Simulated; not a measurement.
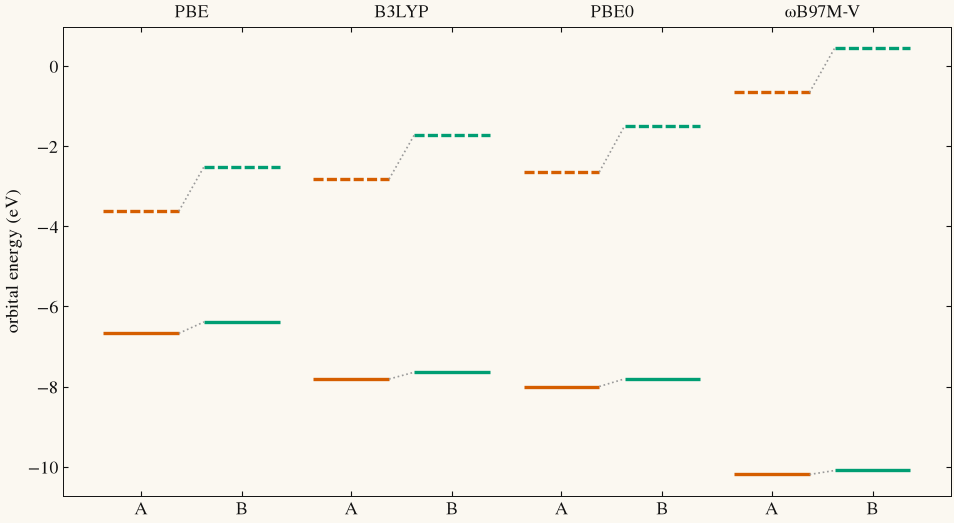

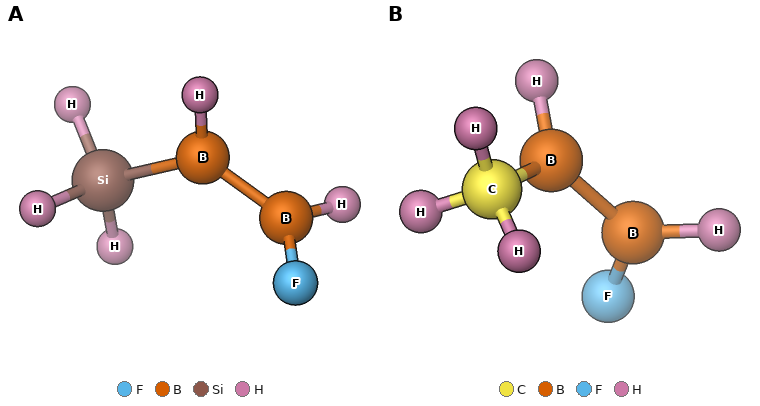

One change: A, B₂SiH₅F (SMILES FBB[SiH3]), becomes B, CH₅B₂F (SMILES CBBF). SiH₃ on B is replaced by CH₃. HOMO (solid) and LUMO (dashed) computed in def2-TZVPP at PBE0-D4/def2-TZVP geometries, both minima by their frequencies, gas phase. Empty levels above zero depend strongly on the basis.

**What does the change do to HOMO and LUMO?**

PBE: the HOMO rises by 0.28 eV, the LUMO rises by 1.11 eV, and the separation goes from 3.05 to 3.88 eV. B3LYP: the HOMO rises by 0.17 eV, the LUMO rises by 1.10 eV, and the separation goes from 4.99 to 5.92 eV. PBE0: the HOMO rises by 0.19 eV, the LUMO rises by 1.15 eV, and the separation goes from 5.35 to 6.31 eV. ωB97M-V: the HOMO rises by 0.10 eV, the LUMO rises by 1.11 eV, and the separation goes from 9.53 to 10.54 eV.

**Do the functionals agree on the effect?**

They agree on the direction for both levels; the HOMO shift lies between 0.10 and 0.28 eV and the LUMO shift between 1.10 and 1.15 eV, while the separations themselves differ by up to 6.7 eV between functionals.

Caveats: one conformer of each flexible molecule.
